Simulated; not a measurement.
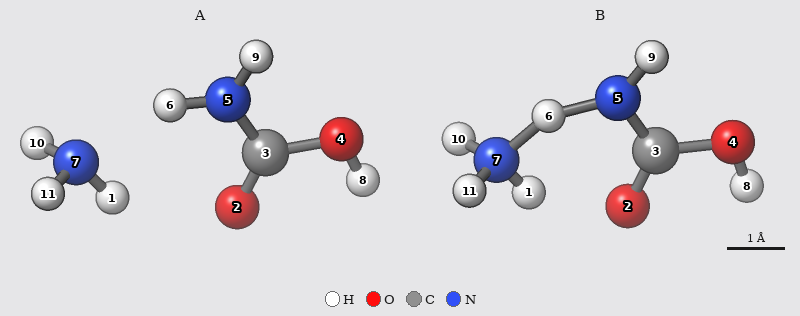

Two geometries of CH6N2O2 (started from a transition state, displaced along its imaginary mode), drawn at one scale. One is the start of a relaxation, the other its converged end. Style: ball-and-stick. Shown at a tilt.

Method: RKS PBE0-D4/def2-TZVP. Settings: force threshold 0.005 eV/Å; at most 200 steps.

Question: Which geometry has the lower energy?

Answer: Structure A is the relaxed one. H6 moves most after the best rigid fit: 0.43 Å. By element the largest moves are H 0.43 Å, N 0.36 Å, C 0.18 Å, O 0.17 Å. Some distances before and after: H6–N7 1.256 → 1.978 Å, N5–H6 1.258 → 1.020 Å, H1–N7 0.923 → 1.018 Å, O2–C3 1.232 → 1.215 Å. Bonds break, among them: H6–N7 (1.26 → 1.98 Å). Among the angles between lasting bonds that change: H6–N5–H9 139.1° → 122.5°, C3–N5–H6 107.2° → 117.3°, C3–N5–H9 113.7° → 120.2°. Over 12 accepted moves (13 points after the start) the energy falls by 1.049 eV. The largest force component goes from 6.1 to 0.002 eV/Å. The line search rejected the trial step at point 6 of the run, counted from 0. The run took 41 s on 4 threads of Arm Neoverse V1, on a shared host.
